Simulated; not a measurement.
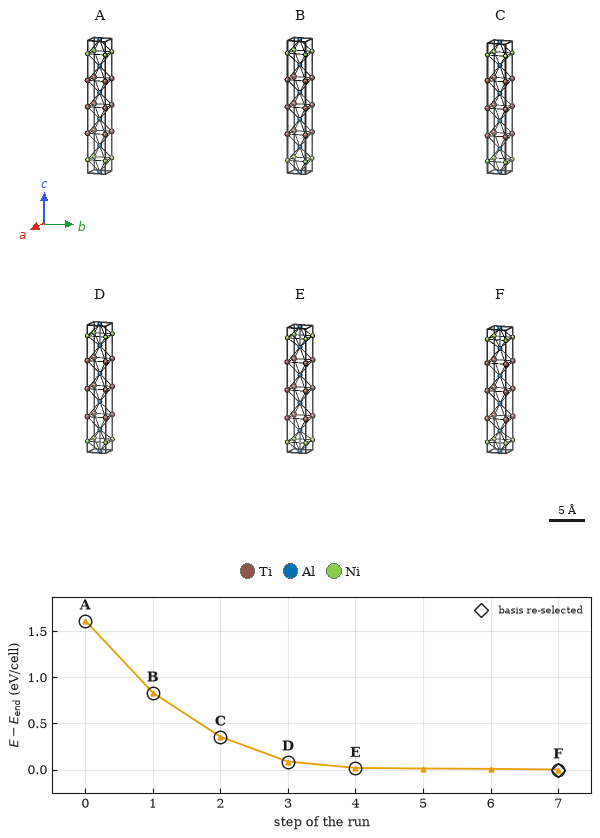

Frames of a relaxation of a crystal of Ti3Al5Ni2 (a generated structure, set up in P4/mmm) (coarse preliminary run), marked on the history of the run. The picture is a ball-and-stick view of the cell of the calculation, seen slightly off an axis.

Level of theory: DFT PBE, scalar-relativistic, plane waves, PAW. Settings: plane-wave cutoff 420 eV; k-point mesh 6 × 6 × 1; occupations gaussian; smearing width 0.1 eV; collinear spin; cell and atoms relaxed; force threshold 0.04 eV/Å; at most 70 steps.

**Describe the path.**

Over 6 accepted moves (7 points after the start) the energy falls by 1.617 eV per cell of the calculation. Largest force component: 1.9 eV/Å at the start, 0.012 eV/Å at the end. Pressure: 6.54 GPa at the start and −0.05 GPa at the end. The SCF was repeated once at an unchanged geometry on a basis and grid sized afresh for the cell, which shifted the energy by 7.2 meV per cell of the calculation at most. The largest moves relative to the cell, 0.63 Å, are those of Al atoms. Largest moves by element: Al 0.63 Å, Ti 0.46 Å, Ni 0.32 Å. Cell: a = b 2.701 → 2.852 Å (+5.6 %), c 19.323 → 17.952 Å (−7.1 %). Volume +3.6 %. Among the contacts that change: Ni–Ni 3.864 → 2.950 Å, Al–Al 3.865 → 2.959 Å, Al–Ni 2.717 → 2.504 Å, Al–Al 2.701 → 2.852 Å. The space group stays P4/mmm (No. 123). The program noted that the starting moments weren't kept. Cost: 2.1 min on 1 thread of Arm Neoverse V2, with other jobs on the host, peak memory 0.52 GiB. Energy changes below include the shifts from bases selected anew. From step 0 to 1: Al atoms move most (0.19 Å), volume +3.9 %, energy −0.782 eV per cell of the calculation. From step 1 to 2: Al atoms move most (0.19 Å), volume −1.1 %, energy −0.479 eV per cell of the calculation. From step 2 to 3: Al atoms move most (0.18 Å), volume −0.2 %, energy −0.270 eV per cell of the calculation. From step 3 to 4: Al atoms move most (0.09 Å), volume +1.0 %, energy −69.2 meV per cell of the calculation. From step 4 to 7: energy −17.0 meV per cell of the calculation.

Limits of the set-up: the k-point mesh may be coarse for a cell with partly filled bands.
